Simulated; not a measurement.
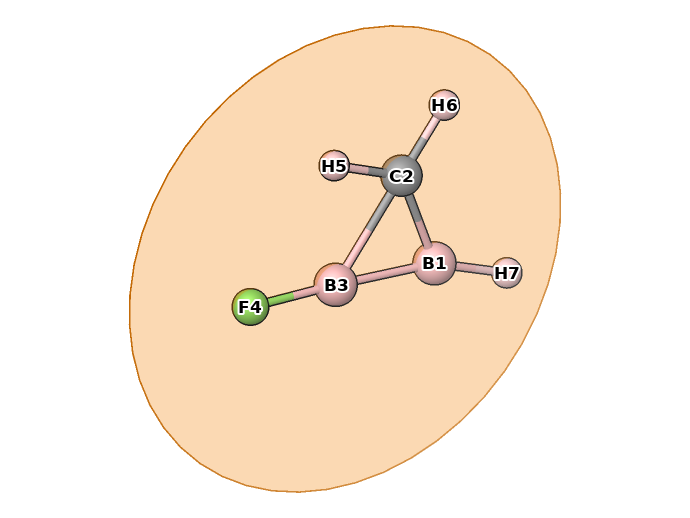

A disc through the centre of mass is drawn in. Atoms fade into the background with distance from the viewer. The computed structure is the end point of a PBE0-D4/def2-TZVP optimisation. No frequency run is at hand to confirm it as a minimum.

Is the plane of the disc a mirror plane of the structure?

Answer. Yes. The reflection leaves B1, C2, B3, F4, H5, H6, H7 in place. The point group is Cs.

Timing: the PBE0-D4/def2-TZVP run behind this (7 atoms in its input) took 16 s of wall time on 2 threads of Intel Xeon 6975P-C. The host was shared with other jobs. The program was a development build.
